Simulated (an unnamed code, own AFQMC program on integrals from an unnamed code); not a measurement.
# C2 (quintet): quantum Monte Carlo beside coupled cluster, cc-pVTZ, part 2 of 2

unnamed code, Gaussian basis, and an in-house AFQMC program on its integrals; all values are calculated; cc-pVTZ, frozen cores. Earlier steps stand in the parts before.

## Step 12: Phaseless AFQMC, CISD trial on UHF

It reads the integrals that the CCSD(T) run on this determinant wrote.

On the command line:

```
afqmc ham --method phaseless --trial cisd --walkers 2800 --populations 20 --least-time 60 --time-step 0.005 --steps-per-block 50 --equilibration-blocks 28 --max-blocks 4000 --target-error 0.00017 --factor-cut 1e-05 --start spin_pure --seed 5875 --release-times 0.24,0.51,0.99,1.62,2.4 --release-step 0.03 --release-every 3 --taylor-order 6
```

Log:

```text
orbitals 58  electrons 6 2  factors 359 of 359
reference energy -75.37609455 Eh
CCSD correlation -0.21553949 Eh in 9 cycles, weight of the determinant in the CISD state 0.8915
energy of the start -75.591201 Eh
 block  time / (1/Eh)  mean weight  energy / Eh
     1     0.250  1.0003  -75.591425
     2     0.500  1.0001  -75.593992
     3     0.750  0.9999  -75.596395
     4     1.000  0.9999  -75.598598
     5     1.250  0.9999  -75.599983
     6     1.500  1.0002  -75.600535
     7     1.750  0.9997  -75.601426
     8     2.000  0.9997  -75.602213
     9     2.250  1.0001  -75.603741
    10     2.500  1.0003  -75.603632
    11     2.750  1.0000  -75.603061
    12     3.000  0.9995  -75.602625
    13     3.250  0.9999  -75.602865
    14     3.500  1.0005  -75.601580
    15     3.750  0.9998  -75.602415
    16     4.000  0.9998  -75.602265
    17     4.250  0.9999  -75.601857
    18     4.500  1.0000  -75.601488
    19     4.750  1.0000  -75.601902
    20     5.000  1.0006  -75.602434
    21     5.250  1.0004  -75.602518
    22     5.500  0.9998  -75.602988
    23     5.750  1.0000  -75.603297
    24     6.000  1.0002  -75.601968
    25     6.250  0.9998  -75.602655
    26     6.500  1.0000  -75.602074
    27     6.750  1.0000  -75.602695
    28     7.000  1.0003  -75.602912
    29     7.250  0.9998  -75.602279
    30     7.500  1.0000  -75.602549
    31     7.750  0.9997  -75.602234
    32     8.000  0.9997  -75.603188
    33     8.250  1.0006  -75.602574
    34     8.500  1.0001  -75.601628
    35     8.750  1.0001  -75.601749
    36     9.000  0.9999  -75.602420
    37     9.250  0.9997  -75.602050
    38     9.500  0.9997  -75.601000
    39     9.750  1.0002  -75.601817
    40    10.000  1.0002  -75.601936
    41    10.250  0.9998  -75.602003
    42    10.500  0.9993  -75.601353
    43    10.750  1.0002  -75.601886
    44    11.000  0.9999  -75.602877
    45    11.250  0.9998  -75.601467
    46    11.500  0.9997  -75.601595
    47    11.750  1.0003  -75.602379
    48    12.000  1.0000  -75.603246
    49    12.250  0.9999  -75.603291
    50    12.500  1.0005  -75.601974
    51    12.750  0.9998  -75.601706
    52    13.000  1.0004  -75.601815
    53    13.250  1.0001  -75.601931
    54    13.500  0.9997  -75.602133
    55    13.750  1.0001  -75.602656
    56    14.000  1.0005  -75.601928
    57    14.250  0.9999  -75.601986
    58    14.500  0.9999  -75.601655
    59    14.750  1.0000  -75.601587
    60    15.000  0.9999  -75.601832
    61    15.250  1.0000  -75.602260
    62    15.500  1.0002  -75.601766
    63    15.750  1.0000  -75.601837
    64    16.000  1.0002  -75.601993
    65    16.250  0.9998  -75.603798
    66    16.500  0.9995  -75.601665
    67    16.750  1.0000  -75.602100
    68    17.000  0.9999  -75.602232
    69    17.250  1.0000  -75.601956
    70    17.500  1.0002  -75.601575
    71    17.750  0.9998  -75.602197
    72    18.000  0.9995  -75.602268
    73    18.250  1.0002  -75.601860
    74    18.500  0.9997  -75.602170
    75    18.750  0.9998  -75.601504
    76    19.000  1.0001  -75.601576
    77    19.250  1.0002  -75.601666
    78    19.500  0.9996  -75.602498
error from the spread of 20 populations
released: time / (1/Eh)  energy / Eh  error  mean overlap
  0.24  -75.602571  0.000118  0.9979
  0.51  -75.603008  0.000163  0.9954
  0.99  -75.603347  0.000117  0.9927
  1.62  -75.603582  0.000174  0.9913
  2.40  -75.617684  0.013536  0.9762
energy -75.602073 +/- 0.000109 Eh
```

Energy -2057.2372 ± 0.0030 eV. Caveats: constraint bias not in the error; other roots.

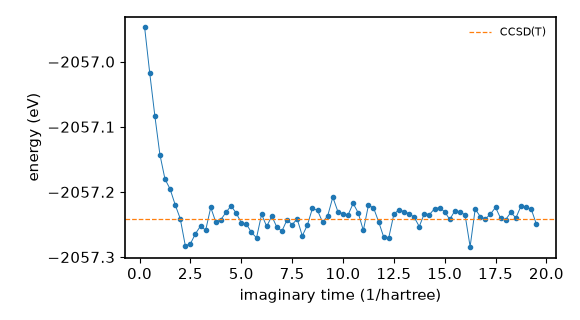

Block energies along the walk.

## Step 13: Phaseless AFQMC, single-determinant trial on UHF

It reads the integrals that the CCSD(T) run on this determinant wrote.

On the command line:

```
afqmc ham --method phaseless --trial hf --walkers 2800 --populations 20 --least-time 40 --time-step 0.005 --steps-per-block 20 --equilibration-blocks 112 --max-blocks 4000 --target-error 0.0008500000000000001 --factor-cut 1e-05 --start spin_pure --seed 3741 --taylor-order 6
```

Log:

```text
orbitals 58  electrons 6 2  factors 359 of 359
reference energy -75.37609455 Eh
CCSD correlation -0.21553949 Eh in 9 cycles, weight of the determinant in the CISD state 0.8915
energy of the start -75.376291 Eh
 block  time / (1/Eh)  mean weight  energy / Eh
     1     0.100  1.0009  -75.429807
     2     0.200  1.0014  -75.466590
     3     0.300  1.0017  -75.493958
     4     0.400  1.0009  -75.512964
     5     0.500  1.0012  -75.527539
     6     0.600  1.0006  -75.541908
     7     0.700  1.0008  -75.551949
     8     0.800  1.0002  -75.558991
     9     0.900  1.0004  -75.563678
    10     1.000  1.0008  -75.570619
    13     1.300  1.0001  -75.578504
    17     1.700  0.9998  -75.588503
    21     2.100  1.0001  -75.591569
    25     2.500  0.9995  -75.599033
    29     2.900  1.0001  -75.598426
    33     3.300  1.0000  -75.595158
    37     3.700  0.9998  -75.595336
    41     4.100  1.0005  -75.596032
    45     4.500  1.0000  -75.594850
    49     4.900  1.0001  -75.597131
    53     5.300  1.0000  -75.598777
    57     5.700  0.9996  -75.595231
    61     6.100  1.0000  -75.593548
    65     6.500  0.9999  -75.595805
    69     6.900  0.9998  -75.595657
    73     7.300  0.9995  -75.592819
    77     7.700  0.9999  -75.591452
    81     8.100  1.0004  -75.589686
    85     8.500  0.9995  -75.589743
    89     8.900  0.9997  -75.589777
    93     9.300  1.0006  -75.594905
    97     9.700  1.0003  -75.599506
   101    10.100  0.9995  -75.592846
   105    10.500  0.9999  -75.593917
   109    10.900  1.0000  -75.589724
   113    11.300  1.0003  -75.585455
   117    11.700  1.0003  -75.588564
   121    12.100  1.0005  -75.589302
   125    12.500  0.9993  -75.587939
   129    12.900  1.0000  -75.592056
   133    13.300  0.9995  -75.589036
   137    13.700  1.0001  -75.593992
   141    14.100  1.0003  -75.593740
   145    14.500  1.0006  -75.589813
   149    14.900  1.0001  -75.593580
   153    15.300  1.0004  -75.590995
   157    15.700  1.0004  -75.587080
   161    16.100  1.0001  -75.593222
   165    16.500  0.9996  -75.586786
   169    16.900  0.9996  -75.589691
   173    17.300  1.0003  -75.591216
   177    17.700  0.9999  -75.590675
   181    18.100  0.9998  -75.587663
   185    18.500  1.0000  -75.589226
   189    18.900  1.0002  -75.588976
error from the spread of 20 populations
energy -75.590519 +/- 0.000729 Eh
```

Energy -2056.9228 ± 0.0198 eV. Caveats: constraint bias not in the error; other roots.

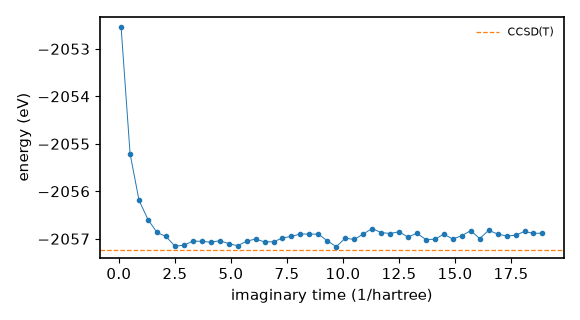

Block energies along the walk.

## Step 14: Free-projection AFQMC, CISD trial on UHF

It reads the integrals that the CCSD(T) run on this determinant wrote.

On the command line:

```
afqmc ham --method free --trial cisd --walkers 2800 --time-step 0.03 --max-blocks 4000 --target-error 0.00034 --factor-cut 1e-05 --seed 5109 --times 0,0.3,0.6,1.2,1.8,2.4,3.6,4.8,6 --taylor-order 8
```

Log:

```text
orbitals 58  electrons 6 2  factors 359 of 359
reference energy -75.37609455 Eh
CCSD correlation -0.21553949 Eh in 9 cycles, weight of the determinant in the CISD state 0.8915
repeat  energy at the last time / Eh  error
    10  -75.603344  0.000505
    20  -75.603712  0.000395
    30  -75.603685  0.000308
time / (1/Eh)  energy / Eh  error  mean overlap
  0.00  -75.591633  0.000027  1.1217
  0.30  -75.599572  0.000055  1.1201
  0.60  -75.601868  0.000057  1.1208
  1.20  -75.603281  0.000059  1.1228
  1.80  -75.603851  0.000109  1.1251
  2.40  -75.603814  0.000121  1.1294
  3.60  -75.604205  0.000173  1.1364
  4.80  -75.604688  0.000380  1.1341
  6.00  -75.603660  0.000297  1.1662
energy -75.603660 +/- 0.000297 Eh
```

Energy -2057.2804 ± 0.0081 eV. Caveats: remainder of the start not in the error; other roots.

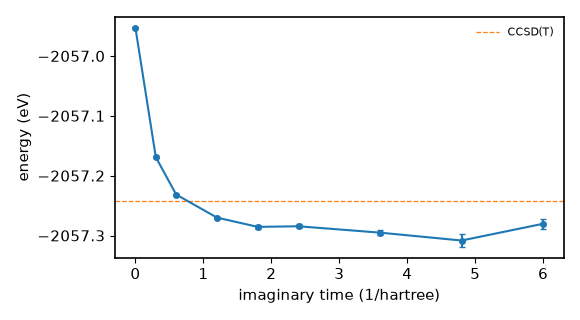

Energy against projection time, with error bars.

## Step 15: All levels side by side

On the UHF determinant, counted from CCSDT(Q) (a yardstick, not exact):

| level | energy (eV) | from CCSDT(Q) (kcal/mol) | statistical error (kcal/mol) |
| --- | --- | --- | --- |
| HF | -2051.0880 | +143.14 |  |
| MP2 | -2056.2020 | +25.21 |  |
| CCSD | -2056.9532 | +7.89 |  |
| CCSD(T) | -2057.2421 | +1.22 |  |
| CCSDT(Q) | -2057.2952 | 0.00 |  |
| Phaseless AFQMC, CISD trial, step 0.005, 2800 walkers | -2057.2372 | +1.34 | 0.07 |
| Phaseless AFQMC, single-determinant trial, step 0.005, 2800 walkers | -2056.9228 | +8.59 | 0.46 |
| Free-projection AFQMC, CISD trial, step 0.03, 2800 walkers | -2057.2804 | +0.34 | 0.19 |

The functionals' totals stand on their own zeros and serve differences with other points: PBE -2058.897 eV; r2SCAN -2060.647 eV; PBE0 -2059.092 eV; B3LYP -2061.754 eV; wB97M-V -2060.997 eV; B2PLYP -2059.881 eV.

## Step 16: Summary of results

The summary covers parts 1 to 2.

| quantity | value |
| --- | --- |
| CCSD(T) on UHF from CCSDT(Q) | +1.22 kcal/mol |
| Phaseless AFQMC, CISD trial on UHF from CCSDT(Q) | +1.34 ± 0.07 kcal/mol |
| Phaseless AFQMC, single-determinant trial on UHF from CCSDT(Q) | +8.59 ± 0.46 kcal/mol |
| Free-projection AFQMC, CISD trial on UHF from CCSDT(Q) | +0.34 ± 0.19 kcal/mol |

What this shows: On UHF the phaseless walk with the CISD trial lies +1.34 kcal/mol from CCSDT(Q), 20 times its error bar. A single-determinant trial moves the result by +7.25 kcal/mol. Free projection has no constraint; at the last time it gives +0.34 ± 0.19 kcal/mol, and from a start that isn't spin pure other spins can mix in. Error bars are statistical and leave out the constraint, the time step and what remains of the start.
